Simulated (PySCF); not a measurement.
# C5H10 (cyclopentane): the cost of one run

Programs: PySCF 2.14.0, with density-fitted response routines of our own. Each step states its level of theory. These are calculated values for one molecule in the gas phase, unless marked as measured. Atoms count from 0, in the outputs and in this text.

## Step 1: Starting geometry

15 atoms, charge 0, multiplicity 1; geometry from: MMFF94s. The atoms were then displaced at random by about 0.03 Å, so the start is not that level's minimum.

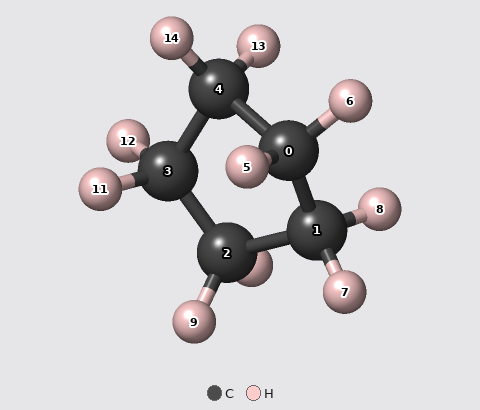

The starting geometry (carbon dark grey, hydrogen pink), atoms numbered.

## Step 2: Geometry optimisation at PBE0-D3(BJ)/def2-SVP

Job settings and geometry (Å):

```
{"job": {"xc": "PBE0", "basis": "def2-SVP", "d3": "d3bj", "grid": 1, "shake": 0.03, "kind": "geom"}, "charge": 0, "multiplicity": 1}
C      0.506720     0.771770     0.850950
C      1.244040    -0.194880     0.065230
C      0.176010    -1.146750    -0.559170
C     -1.026640    -0.460990    -0.385920
C     -0.831680     0.951220    -0.018780
H      0.199240     0.488570     1.834760
H      0.999850     1.795870     0.942840
H      2.028380    -0.680740     0.697920
H      1.817820     0.326560    -0.673200
H      0.239290    -2.114300     0.011000
H      0.439060    -1.336570    -1.561310
H     -1.670920    -0.957780     0.447200
H     -1.811900    -0.500450    -1.316420
H     -0.686090     1.581810    -0.862990
H     -1.655950     1.400540     0.571910
```

Command:

```
$ OMP_NUM_THREADS=1 python probes_run.py task.json out
```

This one command runs all jobs of the session in turn.

Q: Estimate the wall time and peak memory of this first job on 1 thread of Arm Neoverse V1, shared host.

About 45 s, with a peak of 0.48 GiB.
